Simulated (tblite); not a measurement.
# Run report: C$_{2}$H$_{8}$ClPSi$_{2}$, geometry relaxation (part 1 of 2)

System: C$_{2}$H$_{8}$ClPSi$_{2}$.
Method: GFN2-xTB geometry optimisation, gas phase (tblite 0.8.0).

It belongs to a series of runs on one base structure; here: H on Si replaced by vinyl.

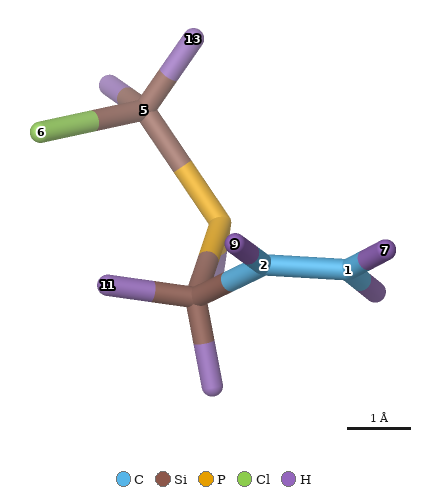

The starting structure (stick view, seen at a tilt; atoms are numbered from 1 in the order of the input).

Input
```
{"job": {"kind": "relax", "xc": "GFN2-xTB", "basis": "xTB"}, "charge": 0, "multiplicity": 1}
C      2.364600    -1.210600     0.272200
C      1.927100    -0.008600    -0.138200
Si     0.560500     0.805000     0.810700
P     -1.245500    -0.435100     0.833500
Si    -2.436700    -0.001200    -0.922400
Cl    -1.905800     1.920300    -1.611600
H      3.174500    -1.650900    -0.314500
H      1.921200    -1.703400     1.134000
H      2.367500     0.504300    -0.987100
H      1.021100     1.015200     2.172800
H      0.326500     2.101800     0.115700
H     -1.993400    -0.365100     2.083500
H     -2.206200    -0.999800    -1.950300
H     -3.876100     0.027500    -0.680400
```

The first line tells a small driver script what to run in tblite; the rest is the geometry in Å.

Machine: 1 CPU thread, shared host.

Command:
```bash
OMP_NUM_THREADS=1 python <driver script> task.json out
```

What the program printed
```
step      E/eV     max force
  0    -513.43642    2.206
  1    -513.61352    1.355
  2    -513.74034    1.242
  3    -513.79702    1.104
  4    -513.90584    0.909
  5    -513.93603    0.671
  6    -513.97855    0.555
  7    -513.99926    0.348
  8    -514.02052    0.444
  9    -514.03617    0.414
 10    -514.04978    0.274
 11    -514.05635    0.205
 12    -514.06281    0.217
 13    -514.07144    0.277
 14    -514.08110    0.336
 15    -514.08844    0.268
 16    -514.09215    0.132
 17    -514.09369    0.098
 18    -514.09484    0.134
 19    -514.09640    0.145
 20    -514.09811    0.107
 21    -514.09964    0.085
 22    -514.10077    0.071
 23    -514.10160    0.076
 24    -514.10230    0.068
 25    -514.10292    0.073
 26    -514.10345    0.060
 27    -514.10402    0.080
 28    -514.10480    0.099
 29    -514.10576    0.086
 30    -514.10666    0.078
 31    -514.10734    0.075
 32    -514.10786    0.059
 33    -514.10841    0.063
 34    -514.10905    0.079
 35    -514.10968    0.076
 36    -514.11026    0.058
 37    -514.11093    0.067
 38    -514.11174    0.077
 39    -514.11248    0.061
 40    -514.11291    0.037
 41    -514.11308    0.034
 42    -514.11320    0.034
 43    -514.11338    0.039
 44    -514.11363    0.041
 45    -514.11391    0.038
 46    -514.11419    0.040
 47    -514.11448    0.043
 48    -514.11478    0.045
 49    -514.11506    0.046
 50    -514.11532    0.043
 51    -514.11562    0.059
 52    -514.11601    0.069
 53    -514.11646    0.056
 54    -514.11685    0.048
 55    -514.11714    0.054
 56    -514.11742    0.053
 57    -514.11782    0.062
 58    -514.11844    0.081
 59    -514.11929    0.084
 60    -514.12031    0.103
 61    -514.12148    0.102
 62    -514.12279    0.117
 63    -514.12404    0.099
 64    -514.12483    0.088
 65    -514.12567    0.106
 66    -514.12640    0.079
 67    -514.12797    0.094
 68    -514.12965    0.110
 69    -514.13194    0.094
 70    -514.13339    0.080
 71    -514.13455    0.065
 72    -514.13556    0.082
 73    -514.13684    0.078
 74    -514.13793    0.099
 75    -514.13797    0.192
 76    -514.13964    0.081
 77    -514.14044    0.063
 78    -514.14257    0.074
 79    -514.14444    0.114
 80    -514.14695    0.164
 81    -514.14908    0.139
 82    -514.15087    0.160
 83    -514.15302    0.122
 84    -514.15469    0.096
 85    -514.15583    0.098
 86    -514.15688    0.098
 87    -514.15832    0.075
 88    -514.15988    0.090
 89    -514.16132    0.074
 90    -514.16231    0.064
 91    -514.16294    0.103
 92    -514.16355    0.075
 93    -514.16440    0.106
 94    -514.16594    0.114
 95    -514.16824    0.108
 96    -514.17009    0.094
 97    -514.17072    0.107
 98    -514.17177    0.120
 99    -514.17214    0.074
100    -514.17258    0.033
101    -514.17275    0.025
102    -514.17288    0.036
103    -514.17303    0.039
104    -514.17324    0.039
105    -514.17349    0.037
106    -514.17370    0.036
107    -514.17381    0.030
108    -514.17389    0.023
109    -514.17399    0.029
110    -514.17419    0.050
111    -514.17460    0.071
112    -514.17536    0.087
113    -514.17632    0.079
114    -514.17708    0.062
115    -514.17758    0.049
116    -514.17786    0.040
117    -514.17813    0.037
118    -514.17848    0.061
119    -514.17895    0.096
120    -514.17943    0.105
121    -514.18006    0.102
122    -514.18084    0.108
123    -514.18153    0.072
124    -514.18195    0.068
125    -514.18223    0.039
126    -514.18252    0.057
127    -514.18278    0.098
128    -514.18315    0.095
129    -514.18354    0.049
130    -514.18401    0.033
131    -514.18420    0.071
132    -514.18438    0.039
133    -514.18445    0.028
134    -514.18451    0.023
135    -514.18460    0.029
136    -514.18469    0.029
137    -514.18474    0.013
138    -514.18478    0.020
139    -514.18481    0.017
140    -514.18483    0.010
```

Trajectory as extended XYZ (Å, eV, eV/Å), 16 of the 141 frames kept, from step=0 to step=140
```
14
Properties=species:S:1:pos:R:3:forces:R:3 step=0 energy=-513.43642
C     2.3646   -1.2106    0.2722    0.2010   1.0160  -1.0280
C     1.9271   -0.0086   -0.1382    0.2830  -1.2250   0.3360
Si    0.5605    0.8050    0.8107   -0.1380   1.6220   0.0710
P    -1.2455   -0.4351    0.8335   -0.2380  -1.6250   1.4730
Si   -2.4367   -0.0012   -0.9224   -0.6300   1.3070  -0.4570
Cl   -1.9058    1.9203   -1.6116   -0.3580  -0.8760   0.0420
H     3.1745   -1.6509   -0.3145   -0.2840  -0.3290   0.6350
H     1.9212   -1.7034    1.1340    0.3240   0.0000  -0.4440
H     2.3675    0.5043   -0.9871    0.0120  -0.2690   0.1180
H     1.0211    1.0152    2.1728   -0.0770   0.0310   0.2840
H     0.3265    2.1018    0.1157    0.0410  -0.2050   0.3230
H    -1.9934   -0.3651    2.0835    0.5840   0.5080  -1.3220
H    -2.2062   -0.9998   -1.9503    0.2730  -0.0310  -0.1310
H    -3.8761    0.0275   -0.6804    0.0070   0.0760   0.1000
14
Properties=species:S:1:pos:R:3:forces:R:3 step=9 energy=-514.03617
C     2.3794   -1.2103    0.2359   -0.0360   0.0530   0.0210
C     1.9113   -0.0242   -0.1225   -0.0340   0.0080   0.0340
Si    0.5303    0.8452    0.8326    0.1740  -0.1550   0.0700
P    -1.1581   -0.6732    0.8312    0.1570   0.0900  -0.1540
Si   -2.4519    0.0110   -0.8548    0.1150   0.1860  -0.3520
Cl   -1.9833    1.8373   -1.6523   -0.0990  -0.1740   0.1310
H     3.1847   -1.7124   -0.2754    0.0240  -0.0050  -0.0830
H     1.9652   -1.7396    1.0816    0.0030   0.0150  -0.0220
H     2.3400    0.4849   -0.9798    0.0040  -0.0770   0.0860
H     0.9595    1.0519    2.2297   -0.1490  -0.0330  -0.0950
H     0.2846    2.1423    0.1951   -0.1120  -0.0190   0.0680
H    -1.9197   -0.1497    1.8437   -0.0770   0.2190   0.1690
H    -2.1509   -0.9293   -1.9295   -0.0290  -0.0780  -0.0510
H    -3.8918    0.0658   -0.6177    0.0620  -0.0310   0.1780
14
Properties=species:S:1:pos:R:3:forces:R:3 step=19 energy=-514.09640
C     2.3886   -1.2260    0.2300    0.0350  -0.0100  -0.0140
C     1.9292   -0.0308   -0.1086    0.0020   0.0190   0.0080
Si    0.5467    0.8263    0.8456    0.0040  -0.0020  -0.0150
P    -1.1563   -0.6483    0.8137    0.0590   0.0370  -0.0630
Si   -2.4206    0.0020   -0.9133    0.0060  -0.0190   0.0030
Cl   -2.0348    1.8447   -1.6572   -0.0150  -0.0340  -0.0190
H     3.1825   -1.7246   -0.3081   -0.0410   0.0170  -0.0010
H     1.9829   -1.7646    1.0738    0.0130   0.0170  -0.0310
H     2.3568    0.4734   -0.9679    0.0010  -0.0080   0.0640
H     0.8779    1.0347    2.2608    0.0150  -0.0450  -0.0070
H     0.2169    2.1301    0.2557    0.0340  -0.0400  -0.0070
H    -1.8846    0.0116    1.7744   -0.1040   0.0710   0.0720
H    -2.1639   -0.9638   -1.9822   -0.0400   0.0550   0.0260
H    -3.8221    0.0349   -0.4987    0.0300  -0.0570  -0.0170
14
Properties=species:S:1:pos:R:3:forces:R:3 step=28 energy=-514.10480
C     2.3975   -1.2292    0.2233   -0.0120  -0.0150  -0.0160
C     1.9401   -0.0279   -0.0936    0.0170   0.0130  -0.0160
Si    0.5548    0.8246    0.8577    0.0170   0.0160  -0.0240
P    -1.1683   -0.6199    0.8315    0.0160  -0.0150  -0.0510
Si   -2.4191   -0.0021   -0.9117   -0.0540  -0.0330  -0.0240
Cl   -2.0598    1.8306   -1.6822   -0.0100   0.0300   0.0080
H     3.1801   -1.7260   -0.3325   -0.0190   0.0270   0.0370
H     1.9895   -1.7734    1.0609    0.0140  -0.0420  -0.0150
H     2.3743    0.4879   -0.9406    0.0000   0.0200  -0.0030
H     0.8842    0.9995    2.2759    0.0170   0.0110   0.0150
H     0.2400    2.1257    0.2536    0.0320  -0.0250   0.0290
H    -1.9163    0.0783    1.7523   -0.0420   0.0510   0.0740
H    -2.1823   -0.9502   -1.9948    0.0230  -0.0380   0.0030
H    -3.8156   -0.0182   -0.4820    0.0010   0.0000  -0.0170
14
Properties=species:S:1:pos:R:3:forces:R:3 step=37 energy=-514.11093
C     2.4006   -1.2372    0.2065    0.0270  -0.0370  -0.0070
C     1.9502   -0.0264   -0.0831    0.0020  -0.0400  -0.0080
Si    0.5653    0.8170    0.8752    0.0210   0.0430  -0.0360
P    -1.2000   -0.5757    0.8484    0.0160  -0.0330  -0.0140
Si   -2.4434   -0.0214   -0.9232   -0.0160  -0.0090   0.0110
Cl   -2.1152    1.8176   -1.6900   -0.0030   0.0360  -0.0030
H     3.1946   -1.7183   -0.3443    0.0190   0.0290  -0.0380
H     1.9904   -1.8167    1.0187   -0.0490   0.0270   0.0090
H     2.3963    0.5142   -0.9094    0.0020  -0.0190   0.0230
H     0.9085    0.9806    2.2922   -0.0090  -0.0100   0.0170
H     0.3009    2.1332    0.2828   -0.0220   0.0080   0.0060
H    -1.9413    0.1752    1.7349   -0.0230   0.0330   0.0540
H    -2.1650   -0.9759   -1.9922    0.0090  -0.0170   0.0240
H    -3.8425   -0.0664   -0.4986    0.0290  -0.0110  -0.0380
14
Properties=species:S:1:pos:R:3:forces:R:3 step=47 energy=-514.11448
C     2.3958   -1.2496    0.1885    0.0210   0.0050   0.0150
C     1.9538   -0.0313   -0.0808   -0.0070  -0.0020  -0.0150
Si    0.5707    0.8184    0.8769    0.0160   0.0200  -0.0090
P    -1.2183   -0.5444    0.8752   -0.0210  -0.0070  -0.0210
Si   -2.4461   -0.0267   -0.9197   -0.0070  -0.0170   0.0050
Cl   -2.1531    1.8187   -1.6912    0.0030  -0.0100   0.0110
H     3.2039   -1.7063   -0.3632   -0.0170  -0.0310   0.0010
H     1.9695   -1.8429    0.9820   -0.0180  -0.0100  -0.0100
H     2.4244    0.5167   -0.8875   -0.0210   0.0370   0.0030
H     0.9123    0.9607    2.2980    0.0080   0.0050   0.0000
H     0.3142    2.1449    0.3022   -0.0080  -0.0120  -0.0050
H    -1.9462    0.2471    1.7401   -0.0090   0.0110   0.0260
H    -2.1257   -0.9964   -1.9634    0.0220   0.0120   0.0010
H    -3.8561   -0.1092   -0.5392    0.0390   0.0000  -0.0040
14
Properties=species:S:1:pos:R:3:forces:R:3 step=56 energy=-514.11742
C     2.3786   -1.2569    0.1672   -0.0270   0.0010   0.0000
C     1.9524   -0.0290   -0.0847   -0.0210   0.0040  -0.0090
Si    0.5690    0.8175    0.8767    0.0190   0.0200   0.0140
P    -1.2348   -0.5226    0.9141   -0.0250  -0.0200  -0.0250
Si   -2.4315   -0.0361   -0.9102    0.0150  -0.0120   0.0070
Cl   -2.1660    1.8136   -1.6832   -0.0020  -0.0100   0.0220
H     3.1845   -1.7257   -0.3787   -0.0160   0.0290  -0.0060
H     1.9258   -1.8567    0.9411   -0.0100  -0.0170   0.0020
H     2.4327    0.5416   -0.8699    0.0120  -0.0160  -0.0060
H     0.9224    0.9543    2.2950    0.0180   0.0310   0.0080
H     0.2972    2.1401    0.2995    0.0150  -0.0110   0.0030
H    -1.9450    0.3056    1.7601   -0.0180   0.0020  -0.0030
H    -2.0367   -0.9932   -1.9404   -0.0090   0.0060   0.0040
H    -3.8492   -0.1530   -0.5688    0.0510  -0.0080  -0.0100
14
Properties=species:S:1:pos:R:3:forces:R:3 step=65 energy=-514.12567
C     2.2719   -1.2809    0.1002   -0.0620  -0.0170  -0.0550
C     1.9016   -0.0250   -0.0950    0.0780  -0.0250   0.0670
Si    0.5616    0.8329    0.9110    0.0110   0.0570  -0.0150
P    -1.2587   -0.4777    1.0435   -0.0390   0.0530  -0.0590
Si   -2.3260   -0.0809   -0.8842   -0.0290  -0.0010   0.0020
Cl   -2.1932    1.8050   -1.6086    0.0240  -0.0450   0.0240
H     3.0809   -1.7407   -0.4463   -0.0010  -0.0310  -0.0150
H     1.7580   -1.9133    0.8077    0.0180   0.0000   0.0110
H     2.4453    0.5706   -0.8182   -0.0260  -0.0070   0.0010
H     0.9994    1.0300    2.2983   -0.0150   0.0110   0.0100
H     0.2751    2.1288    0.2885   -0.0060   0.0620   0.0150
H    -1.9836    0.4469    1.7762    0.0240  -0.0480  -0.0260
H    -1.7815   -0.9835   -1.8970    0.0010   0.0300   0.0360
H    -3.7513   -0.3128   -0.6582    0.0200  -0.0380   0.0050
```

Timing: the GFN2-xTB geometry optimisation behind this (14 atoms in its input) needed 2.1 s of wall time on one thread of Arm Neoverse N1, with a peak memory of 0.18 GiB. The machine was shared with other jobs, which can slow a run.
